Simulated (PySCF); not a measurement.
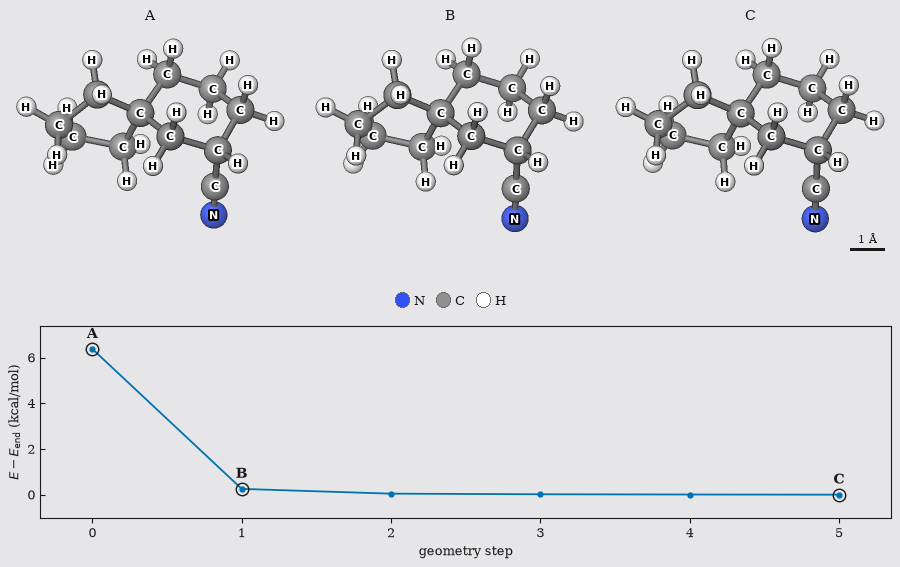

Frames of a relaxation of C11H17N, marked on the history of the run. The picture is a ball-and-stick view, seen face on.

The start comes from GFN2-xTB. Its atoms were then displaced at random by about 0.01 Å.

Theory: PBE0-D3(BJ)/def2-SVP geometry optimisation, gas phase in PySCF. 

Describe the path.

Answer. The energy falls by 6.37 kcal/mol in 5 geometry steps. The atom that moves furthest after the best rigid fit is the N atom (0.13 Å). By element the largest moves are N 0.13 Å, H 0.10 Å, C 0.08 Å. Among the contacts that change: C–H 1.055 → 1.103 Å, C–N 1.123 → 1.158 Å, C–H 1.134 → 1.101 Å, C–C 1.509 → 1.536 Å. Among the angles between lasting bonds that change: H–C–H 110.0° → 107.2°, C–C–H 110.5° → 113.0°, C–C–H 111.9° → 109.4°. Cost: 3 min on 2 threads of Intel(R) Xeon(R) Platinum 8488C, on a shared host. From step 0 to 1: the N atom moves most (0.12 Å), energy −6.12 kcal/mol. From step 1 to 5: an H atom moves most (0.05 Å), energy −0.25 kcal/mol.
